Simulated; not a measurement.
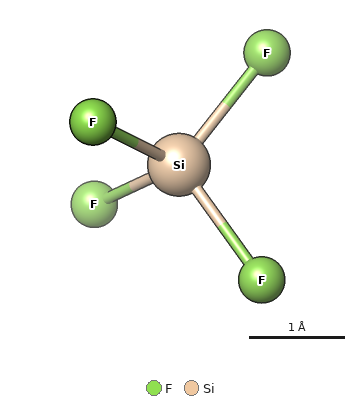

**Figure 1.** The structure (ball-and-stick view, seen at a tilt). Bond lengths as drawn: F–Si 1.56 Å.

**Run report: SiF₄, frequency calculation**

System: SiF₄, SMILES F[Si](F)(F)F.
Method: HF/6-31G*, RHF.

The geometry was optimised with HF/6-31G*.

## Input
```yaml
crystal:
  periodic: [false, false, false]
  atoms:
    - {symbol: F, position_ang: [0.142769, -0.789510, 1.334355]}
    - {symbol: Si, position_ang: [0.000000, -0.000000, -0.000000]}
    - {symbol: F, position_ang: [-1.043886, 1.140915, 0.181181]}
    - {symbol: F, position_ang: [-0.475778, -0.964847, -1.125576]}
    - {symbol: F, position_ang: [1.376894, 0.613441, -0.389961]}
basis:
  gaussian: {orbitals: "6-31G*"}
hamiltonian: {xc: hf}
phonons: {temperatures: {t_min: 298.15, t_max: 298.15, t_step: 1}}
```

Launch command:
```bash
dft run run.yaml --threads 1 --pin off --max-ram 3480MiB --events-out events.jsonl --progress --plain --runs-dir runs
```

## Output
```
Functional definition: HF
  name "HF"
  exchange = exact_x
  correlation = 0
718 factors; integrals over basis functions are off by at most 1.5e-4 eV
mean field evaluation 1: about -18690.1574 eV, gradient 4.1e1 eV
mean field evaluation 2: about -18690.2087 eV, gradient 4.1e1 eV
mean field evaluation 4: about -18692.8489 eV, gradient 1.7e0 eV
mean field evaluation 8: about -18692.8574 eV, gradient 1.8e-4 eV
mean field -18692.85737516 eV, -686.9498380634 hartree, gradient 9.7e-6 eV, S^2 0.000000; 0 other end points of the search recorded, 0 dependent functions left out
the calculation of the forces begins
reference -18692.85737516 eV, -686.9498380634 hartree; 25, 25 occupied and 54, 54 virtual orbitals, 718 factors
these checks for a lower state are left out or cut short: stability, starts, cluster_reference, orbital_swaps, neighbouring_geometries, increment
718 factors; integrals over basis functions are off by at most 1.5e-4 eV
mean field evaluation 16: about -18692.8573 eV, gradient 1.4e-4 eV
mean field -18692.85733879 eV, -686.9498367269 hartree, gradient 1.9e-6 eV, S^2 0.000000; 0 other end points of the search recorded, 0 dependent functions left out
the calculation of the forces begins
reference -18692.85733879 eV, -686.9498367269 hartree; 25, 25 occupied and 54, 54 virtual orbitals, 718 factors
these checks for a lower state are left out or cut short: stability, starts, cluster_reference, orbital_swaps, neighbouring_geometries, increment
718 factors; integrals over basis functions are off by at most 1.5e-4 eV
mean field -18692.85733613 eV, -686.9498366289 hartree, gradient 1.9e-6 eV, S^2 0.000000; 0 other end points of the search recorded, 0 dependent functions left out
the calculation of the forces begins
reference -18692.85733613 eV, -686.9498366289 hartree; 25, 25 occupied and 54, 54 virtual orbitals, 718 factors
these checks for a lower state are left out or cut short: stability, starts, cluster_reference, orbital_swaps, neighbouring_geometries, increment
718 factors; integrals over basis functions are off by at most 1.5e-4 eV
mean field evaluation 32: about -18692.8573 eV, gradient 2.3e-6 eV
mean field -18692.85730861 eV, -686.9498356178 hartree, gradient 2.3e-6 eV, S^2 0.000000; 0 other end points of the search recorded, 0 dependent functions left out
the calculation of the forces begins
reference -18692.85730861 eV, -686.9498356178 hartree; 25, 25 occupied and 54, 54 virtual orbitals, 718 factors
these checks for a lower state are left out or cut short: stability, starts, cluster_reference, orbital_swaps, neighbouring_geometries, increment
718 factors; integrals over basis functions are off by at most 1.5e-4 eV
mean field -18692.85731214 eV, -686.9498357472 hartree, gradient 2.3e-6 eV, S^2 0.000000; 0 other end points of the search recorded, 0 dependent functions left out
the calculation of the forces begins
reference -18692.85731214 eV, -686.9498357472 hartree; 25, 25 occupied and 54, 54 virtual orbitals, 718 factors
these checks for a lower state are left out or cut short: stability, starts, cluster_reference, orbital_swaps, neighbouring_geometries, increment
718 factors; integrals over basis functions are off by at most 1.5e-4 eV
mean field -18692.85716297 eV, -686.9498302653 hartree, gradient 1.3e-6 eV, S^2 0.000000; 0 other end points of the search recorded, 0 dependent functions left out
the calculation of the forces begins
reference -18692.85716297 eV, -686.9498302653 hartree; 25, 25 occupied and 54, 54 virtual orbitals, 718 factors
these checks for a lower state are left out or cut short: stability, starts, cluster_reference, orbital_swaps, neighbouring_geometries, increment
718 factors; integrals over basis functions are off by at most 1.5e-4 eV
mean field -18692.85716277 eV, -686.9498302581 hartree, gradient 1.3e-6 eV, S^2 0.000000; 0 other end points of the search recorded, 0 dependent functions left out
the calculation of the forces begins
reference -18692.85716277 eV, -686.9498302581 hartree; 25, 25 occupied and 54, 54 virtual orbitals, 718 factors
these checks for a lower state are left out or cut short: stability, starts, cluster_reference, orbital_swaps, neighbouring_geometries, increment
718 factors; integrals over basis functions are off by at most 1.5e-4 eV
mean field -18692.85731657 eV, -686.9498359100 hartree, gradient 2.2e-6 eV, S^2 0.000000; 0 other end points of the search recorded, 0 dependent functions left out
the calculation of the forces begins
reference -18692.85731657 eV, -686.9498359100 hartree; 25, 25 occupied and 54, 54 virtual orbitals, 718 factors
these checks for a lower state are left out or cut short: stability, starts, cluster_reference, orbital_swaps, neighbouring_geometries, increment
718 factors; integrals over basis functions are off by at most 1.5e-4 eV
mean field evaluation 64: about -18692.8573 eV, gradient 2.2e-6 eV
mean field -18692.85731991 eV, -686.9498360329 hartree, gradient 2.2e-6 eV, S^2 0.000000; 0 other end points of the search recorded, 0 dependent functions left out
the calculation of the forces begins
reference -18692.85731991 eV, -686.9498360329 hartree; 25, 25 occupied and 54, 54 virtual orbitals, 718 factors
these checks for a lower state are left out or cut short: stability, starts, cluster_reference, orbital_swaps, neighbouring_geometries, increment
718 factors; integrals over basis functions are off by at most 1.5e-4 eV
mean field -18692.85732148 eV, -686.9498360905 hartree, gradient 2.2e-6 eV, S^2 0.000000; 0 other end points of the search recorded, 0 dependent functions left out
the calculation of the forces begins
reference -18692.85732148 eV, -686.9498360905 hartree; 25, 25 occupied and 54, 54 virtual orbitals, 718 factors
these checks for a lower state are left out or cut short: stability, starts, cluster_reference, orbital_swaps, neighbouring_geometries, increment
718 factors; integrals over basis functions are off by at most 1.5e-4 eV
mean field -18692.85731850 eV, -686.9498359809 hartree, gradient 2.1e-6 eV, S^2 0.000000; 0 other end points of the search recorded, 0 dependent functions left out
the calculation of the forces begins
reference -18692.85731850 eV, -686.9498359809 hartree; 25, 25 occupied and 54, 54 virtual orbitals, 718 factors
Total energy: -18692.85737516 eV, -686.9498380634 hartree
Atom 0 at     0.142769    -0.789510     1.334355 Å, force     0.000139    -0.000585     0.000904 eV/Å
Atom 1 at     0.000000     0.000000     0.000000 Å, force     0.000031    -0.000012    -0.000052 eV/Å
Atom 2 at    -1.043886     1.140915     0.181181 Å, force    -0.000718     0.000811     0.000070 eV/Å
Atom 3 at    -0.475778    -0.964847    -1.125576 Å, force    -0.000355    -0.000643    -0.000711 eV/Å
Atom 4 at     1.376894     0.613441    -0.389961 Å, force     0.000904     0.000429    -0.000211 eV/Å
Dipole moment:    -0.000000     0.000000     0.000001 e Å
Vibrations: 274.05 274.06 406.23 406.23 406.23 848.57 1106.45 1106.45 1106.46 cm⁻¹, zero-point energy 0.367906 eV
```

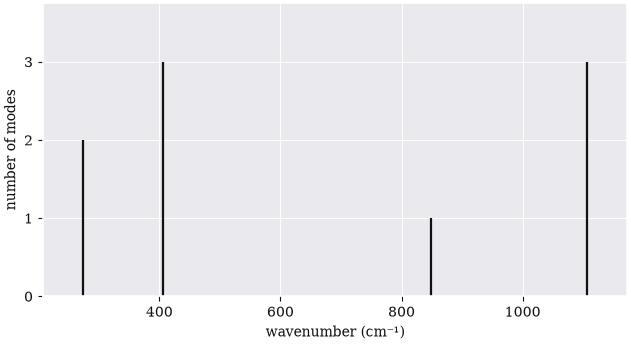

**Figure 2.** Harmonic vibrational wavenumbers from the force constants; neighbouring modes closer than 4 cm⁻¹ are counted in one stick. 9 modes from 274 to 1106 cm⁻¹, none imaginary.

## Summary

| quantity | value |
| --- | --- |
| outcome | converged |
| total energy | −686.949838 hartree |
| basis functions | 79 |
| largest force | 0.001 eV/Å |
| zero-point energy | 0.013520 hartree |
| dipole moment | 0.00 D |
| wavenumbers, lowest and highest | 274 and 1106 cm⁻¹ |
| hardware | 1 thread of Arm Neoverse V1, 24 GiB of memory available, shared host |
| wall time | 9.6 s |
| peak memory | 0.13 GiB |
